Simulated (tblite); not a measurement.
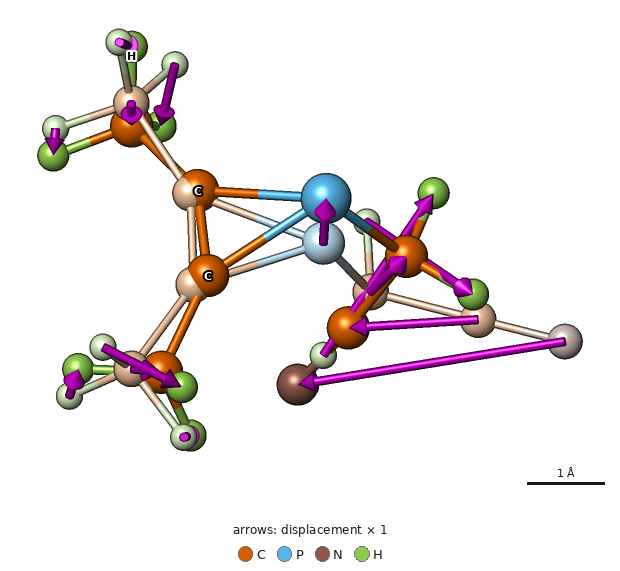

A relaxation of C6H8NP. The starting structure is drawn faded, the final one solid; purple arrows show the displacements, at their true length. The two geometries are superimposed by the best rigid fit.

The picture is a ball-and-stick view, seen at a tilt.

Method: GFN2-xTB geometry optimisation, gas phase (tblite). 

Which element moves most?

Answer. Nitrogen: up to 3.65 Å, against 2.59 Å for hydrogen.

What did the optimiser do to the structure, and how much energy did it gain?

Answer. After 242 geometry steps the energy has fallen by 0.658 eV. The largest move after the best rigid fit is that of the N atom, 3.65 Å. Largest moves by element: N 3.65 Å, H 2.59 Å, C 1.70 Å, P 0.79 Å. Near-neighbour distances that change, for instance: C–P 1.883 → 1.928 Å, C–H 1.134 → 1.090 Å, C–C 1.508 → 1.468 Å, C–C 1.346 → 1.312 Å. Among the angles between lasting bonds that change: C–P–C 114.6° → 102.4°, C–P–C 109.5° → 102.0°, P–C–C 106.1° → 111.7°. Groups turn about C–P by about 145°, C–C by about 65°, C–C by about 45°.

Timing: the GFN2-xTB geometry optimisation behind this (16 atoms in its input) needed 2.7 s on one thread of Arm Neoverse N1, with a peak memory of 0.18 GiB. The host was shared, so the time is rough.
